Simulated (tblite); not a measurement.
Geometry relaxation, with input and output: C₅H₈FGe

- system: C₅H₈FGe, multiplicity 2, SMILES FCC1=[C][CH2][GeH2][CH2]1
- method: GFN2-xTB geometry optimisation, gas phase (tblite 0.8.0)

It belongs to a series of runs on one base structure; here: H removed from sp2 C.

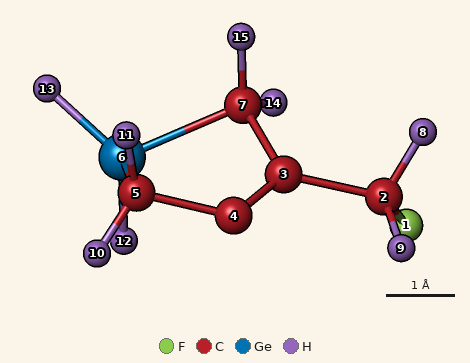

Fig. 1: The starting structure (ball-and-stick view, seen at a tilt; atoms are numbered from 1 in the order of the input). Sticks mark near contacts.

Input file
```
{"job": {"kind": "relax", "xc": "GFN2-xTB", "basis": "xTB"}, "charge": 0, "multiplicity": 2}
F      2.666100     0.756800    -0.871200
C      2.168500    -0.394000    -0.347100
C      0.671600    -0.316400    -0.064200
C     -0.153800    -1.127600    -0.622100
C     -1.602500    -1.026900    -0.329900
Ge    -1.587100     0.929100     0.016100
C      0.158700     0.720600     0.855000
H      2.696300    -0.528200     0.639300
H      2.352100    -1.220700    -1.030000
H     -2.186100    -1.265300    -1.226400
H     -1.855300    -1.571600     0.567400
H     -1.418600     1.674900    -1.293800
H     -2.688100     1.376100     0.963800
H      0.730000     1.660900     0.818400
H      0.043800     0.340400     1.902700
```

The first line tells a small driver script what to run in tblite; the rest is the geometry in Å.

Machine: 1 CPU thread, shared host.

Command:
```bash
OMP_NUM_THREADS=1 python <driver script> task.json out
```

The program's output
```
step      E/eV     max force
  0    -579.38088    3.049
  1    -579.51414    1.807
  2    -579.56706    0.499
  3    -579.59945    0.593
  4    -579.65688    0.835
  5    -579.68096    0.482
  6    -579.69452    0.279
  7    -579.70333    0.299
  8    -579.71240    0.334
  9    -579.71992    0.226
 10    -579.72556    0.165
 11    -579.73006    0.172
 12    -579.73443    0.217
 13    -579.73867    0.200
 14    -579.74215    0.177
 15    -579.74438    0.141
 16    -579.74593    0.130
 17    -579.74769    0.131
 18    -579.75006    0.184
 19    -579.75333    0.183
 20    -579.75770    0.233
 21    -579.76324    0.215
 22    -579.76982    0.222
 23    -579.77699    0.265
 24    -579.78452    0.245
 25    -579.79234    0.265
 26    -579.79871    0.199
 27    -579.80267    0.147
 28    -579.80555    0.145
 29    -579.80834    0.149
 30    -579.81170    0.171
 31    -579.81565    0.204
 32    -579.81907    0.226
 33    -579.82328    0.158
 34    -579.82808    0.204
 35    -579.83317    0.259
 36    -579.83867    0.265
 37    -579.84368    0.222
 38    -579.84854    0.200
 39    -579.85227    0.237
 40    -579.85480    0.171
 41    -579.85649    0.084
 42    -579.85744    0.085
 43    -579.85812    0.082
 44    -579.85905    0.074
 45    -579.85963    0.064
 46    -579.86008    0.070
 47    -579.86058    0.071
 48    -579.86130    0.094
 49    -579.86203    0.072
 50    -579.86254    0.049
 51    -579.86288    0.046
 52    -579.86322    0.067
 53    -579.86365    0.072
 54    -579.86403    0.051
 55    -579.86428    0.037
 56    -579.86444    0.034
 57    -579.86459    0.041
 58    -579.86470    0.027
 59    -579.86477    0.019
 60    -579.86482    0.020
 61    -579.86487    0.026
 62    -579.86496    0.029
 63    -579.86503    0.019
 64    -579.86507    0.013
 65    -579.86509    0.010
 66    -579.86511    0.013
 67    -579.86513    0.011
 68    -579.86514    0.007
```

Trajectory as extended XYZ (Å, eV, eV/Å), 7 of the 69 frames kept, from step=0 to step=68
```
15
Properties=species:S:1:pos:R:3:forces:R:3 step=0 energy=-579.38088
F     2.6661    0.7568   -0.8712    0.0180   0.3500  -0.3090
C     2.1685   -0.3940   -0.3471   -0.4330  -0.3480   1.5570
C     0.6716   -0.3164   -0.0642    3.0330   0.2320  -0.2040
C    -0.1538   -1.1276   -0.6221   -1.9580  -0.9480  -0.2670
C    -1.6025   -1.0269   -0.3299    0.4950   0.0520  -1.1250
Ge   -1.5871    0.9291    0.0161   -0.6910   0.3610   0.1380
C     0.1587    0.7206    0.8550   -0.2800   1.0880   0.9550
H     2.6963   -0.5282    0.6393   -0.1600  -0.0940  -0.7460
H     2.3521   -1.2207   -1.0300    0.2760   0.0120  -0.0820
H    -2.1861   -1.2653   -1.2264   -0.1430  -0.3860   0.4980
H    -1.8553   -1.5716    0.5674   -0.3540  -0.4060  -0.0880
H    -1.4186    1.6749   -1.2938   -0.2640   0.0180   0.2370
H    -2.6881    1.3761    0.9638   -0.1310   0.2150  -0.1920
H     0.7300    1.6609    0.8184    0.2020  -0.5080   0.3300
H     0.0438    0.3404    1.9027    0.3900   0.3610  -0.7020
15
Properties=species:S:1:pos:R:3:forces:R:3 step=11 energy=-579.73006
F     2.6509    0.7612   -0.8566   -0.0030  -0.0090  -0.0280
C     2.1975   -0.4226   -0.3037   -0.0340   0.0490   0.0170
C     0.7213   -0.3487   -0.0712    0.0880   0.0630   0.1340
C    -0.1825   -1.1417   -0.5927   -0.0020  -0.1420   0.0070
C    -1.6176   -1.0472   -0.3725    0.0590   0.1040  -0.0030
Ge   -1.6347    0.9456    0.0572   -0.0470   0.0270  -0.0060
C     0.1892    0.7645    0.8405   -0.0750  -0.0360  -0.0800
H     2.7668   -0.5468    0.6247   -0.0590  -0.0250   0.0830
H     2.4493   -1.2205   -1.0060    0.0060  -0.0210  -0.0420
H    -2.2197   -1.3466   -1.2317    0.0730   0.0840   0.0470
H    -1.9316   -1.6343    0.4952   -0.0030  -0.0130  -0.0750
H    -1.5676    1.7363   -1.2305   -0.0940  -0.0020   0.0800
H    -2.7744    1.4779    0.9211    0.0690  -0.0190  -0.0140
H     0.8315    1.6479    0.8394   -0.0760  -0.1390  -0.0610
H     0.1170    0.3829    1.8648    0.0970   0.0780  -0.0570
15
Properties=species:S:1:pos:R:3:forces:R:3 step=23 energy=-579.77699
F     2.6418    0.7334   -0.8055    0.1020  -0.0050   0.0000
C     2.2094   -0.4552   -0.2491   -0.0210  -0.0180   0.0080
C     0.7301   -0.3907   -0.0496   -0.0560   0.0140  -0.0780
C    -0.1661   -1.2186   -0.5235   -0.1050   0.1420  -0.0770
C    -1.6028   -1.0614   -0.4092   -0.1200   0.2050   0.0820
Ge   -1.6618    0.9419    0.0903    0.0780  -0.2510  -0.0330
C     0.2063    0.7975    0.7583   -0.0090   0.0060   0.0540
H     2.7501   -0.5640    0.7000    0.0040  -0.0040  -0.0210
H     2.4898   -1.2477   -0.9482    0.0110  -0.0420   0.0410
H    -2.1535   -1.2439   -1.3360    0.1480  -0.0950   0.1130
H    -2.0235   -1.6781    0.3897   -0.0080  -0.0060  -0.1220
H    -1.7648    1.7882   -1.1579   -0.0230   0.0130   0.0530
H    -2.7207    1.4160    1.0716    0.0410  -0.0390  -0.0040
H     0.8383    1.6759    0.6328   -0.0240  -0.0280  -0.0370
H     0.2231    0.5148    1.8146   -0.0180   0.1070   0.0220
15
Properties=species:S:1:pos:R:3:forces:R:3 step=34 energy=-579.82808
F     2.7578    0.6219   -0.7384   -0.0500  -0.0680   0.0830
C     2.2152   -0.5131   -0.1613    0.0290  -0.0650  -0.0010
C     0.7271   -0.3789   -0.0418    0.0260  -0.0800  -0.0800
C    -0.1706   -1.2210   -0.4855    0.0110   0.0750  -0.0170
C    -1.6125   -1.0450   -0.4857    0.0330   0.0470   0.0560
Ge   -1.6919    0.8895    0.1691   -0.2000   0.0130  -0.0390
C     0.2257    0.8954    0.6403    0.0520  -0.0700  -0.0810
H     2.6864   -0.6132    0.8259    0.0250   0.0320  -0.0370
H     2.5064   -1.3486   -0.8062   -0.0690  -0.0270   0.0640
H    -2.0308   -1.1527   -1.4885    0.0210   0.0450   0.0460
H    -2.1487   -1.7291    0.1745    0.1390  -0.0180   0.0040
H    -2.0526    1.8297   -0.9529   -0.0120   0.0500   0.0100
H    -2.5961    1.1958    1.3414   -0.0610  -0.0370  -0.0090
H     0.7957    1.7420    0.2687    0.0120   0.1410  -0.0080
H     0.3846    0.8353    1.7184    0.0440  -0.0380   0.0100
15
Properties=species:S:1:pos:R:3:forces:R:3 step=45 energy=-579.85963
F     2.8713    0.4900   -0.6986   -0.0110   0.0010   0.0370
C     2.2192   -0.5667   -0.0953   -0.0090  -0.0140   0.0030
C     0.7395   -0.3384   -0.0638    0.0180   0.0120  -0.0300
C    -0.1508   -1.1755   -0.5226   -0.0020  -0.0150  -0.0120
C    -1.5891   -1.0147   -0.5346    0.0110  -0.0030  -0.0230
Ge   -1.7309    0.8728    0.2265   -0.0240   0.0080   0.0030
C     0.2320    0.9714    0.5451    0.0130  -0.0370  -0.0240
H     2.6387   -0.6542    0.9149    0.0020   0.0620   0.0150
H     2.4624   -1.4612   -0.6754    0.0160  -0.0170  -0.0080
H    -1.9879   -1.0720   -1.5467   -0.0510   0.0090  -0.0120
H    -2.0947   -1.7616    0.0770   -0.0110   0.0250   0.0240
H    -2.2395    1.8836   -0.7771    0.0080  -0.0210   0.0300
H    -2.5839    1.0062    1.4706    0.0210  -0.0130  -0.0150
H     0.7110    1.8198    0.0553    0.0210  -0.0130   0.0020
H     0.4981    1.0084    1.6028   -0.0030   0.0170   0.0110
15
Properties=species:S:1:pos:R:3:forces:R:3 step=57 energy=-579.86459
F     2.8879    0.4664   -0.6707   -0.0050   0.0060  -0.0030
C     2.2184   -0.5773   -0.0632    0.0110  -0.0030  -0.0010
C     0.7396   -0.3468   -0.0802   -0.0150  -0.0060  -0.0140
C    -0.1542   -1.1744   -0.5512    0.0030  -0.0010   0.0120
C    -1.5923   -0.9995   -0.5630   -0.0110   0.0040   0.0000
Ge   -1.7306    0.8668    0.2439    0.0250  -0.0320  -0.0050
C     0.2415    0.9787    0.4990   -0.0260   0.0290   0.0120
H     2.6038   -0.6259    0.9635   -0.0050   0.0090   0.0060
H     2.4880   -1.4861   -0.6088   -0.0050  -0.0110   0.0030
H    -2.0041   -1.0369   -1.5712    0.0030  -0.0100  -0.0020
H    -2.1039   -1.7455    0.0459    0.0100  -0.0030  -0.0120
H    -2.3077    1.8929   -0.7004    0.0050   0.0170   0.0060
H    -2.5329    0.9246    1.5239    0.0080   0.0120   0.0020
H     0.7062    1.8076   -0.0363   -0.0040   0.0030  -0.0020
H     0.5359    1.0633    1.5468    0.0070  -0.0140  -0.0030
15
Properties=species:S:1:pos:R:3:forces:R:3 step=68 energy=-579.86514
F     2.8898    0.4594   -0.6700    0.0010  -0.0050  -0.0040
C     2.2162   -0.5783   -0.0567    0.0020   0.0020  -0.0020
C     0.7380   -0.3458   -0.0851    0.0010  -0.0030   0.0010
C    -0.1548   -1.1755   -0.5532    0.0010   0.0000   0.0030
C    -1.5927   -1.0010   -0.5700   -0.0010   0.0060   0.0000
Ge   -1.7307    0.8621    0.2470   -0.0010  -0.0020   0.0030
C     0.2403    0.9823    0.4898   -0.0040   0.0020   0.0000
H     2.5924   -0.6150    0.9741    0.0040   0.0020  -0.0050
H     2.4878   -1.4935   -0.5906    0.0020   0.0010   0.0070
H    -2.0002   -1.0349   -1.5799   -0.0010   0.0020  -0.0050
H    -2.1056   -1.7506    0.0328    0.0020   0.0000  -0.0010
H    -2.3144    1.9031   -0.6782    0.0030  -0.0030   0.0030
H    -2.5153    0.9152    1.5381   -0.0040   0.0010   0.0010
H     0.6982    1.8097   -0.0538    0.0010  -0.0020  -0.0030
H     0.5465    1.0707    1.5338   -0.0060  -0.0010   0.0020
```

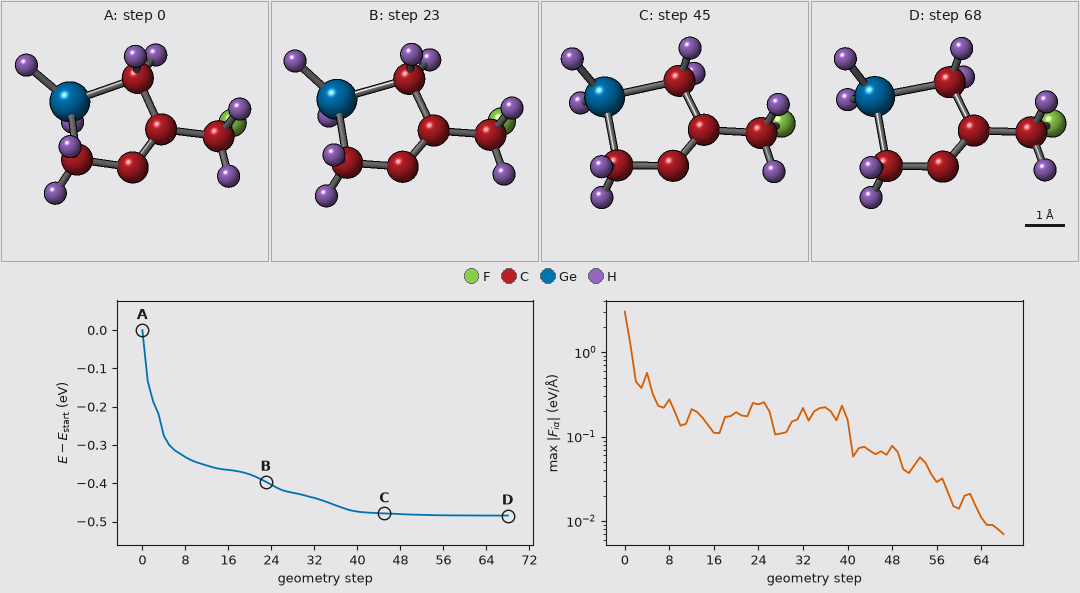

Fig. 2: Frames of the relaxation (ball-and-stick view, seen at a tilt) above the curves, on which the letters mark them (steps are counted from 0).

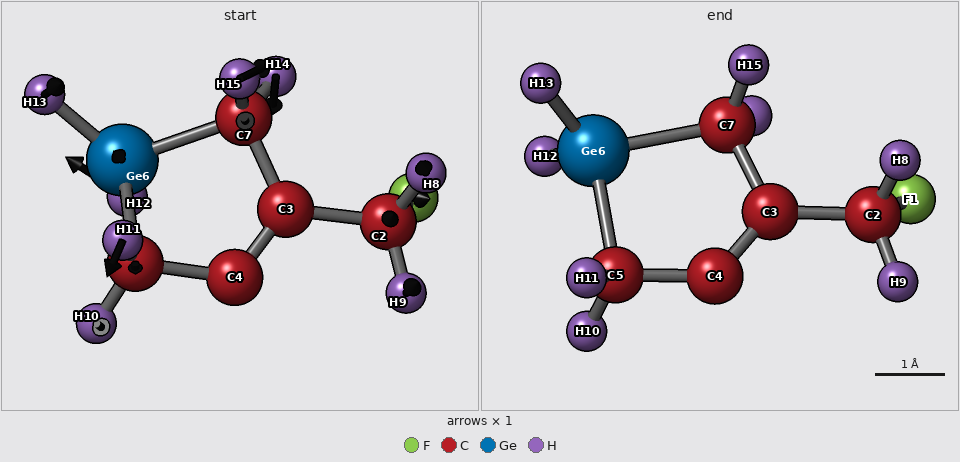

Fig. 3: Before (left) and after (right) the relaxation, at one scale (ball-and-stick view, seen at a tilt). The black arrows give the displacements, at true length. Over 68 geometry steps the energy falls by 0.484 eV. Largest force component: 3 eV/Å at the start, 0.007 eV/Å at the end. The largest move after the best rigid fit is that of H12, 1.13 Å. By element the largest moves are H 1.13 Å, C 0.45 Å, F 0.41 Å, Ge 0.29 Å. Among the contacts that change: C3–C7 1.478 → 1.530 Å, C5–Ge6 1.986 → 2.039 Å, Ge6–C7 1.948 → 1.990 Å, C4–C5 1.481 → 1.449 Å. Among the angles that change: H12–Ge6–H13 118.3° → 107.4°, H10–C5–H11 116.4° → 108.4°, C3–C4–C5 120.0° → 127.3°. (Atoms are counted from 1 in the order of the input.)

Results in brief

| quantity | value |
| --- | --- |
| outcome | converged |
| total energy | −579.8651 eV |
| peak memory | 0.18 GiB |

The GFN2-xTB geometry optimisation behind this (15 atoms in its input) needed 0.36 s of wall time on one thread of Arm Neoverse V2. The machine was shared with other jobs, which can slow a run.
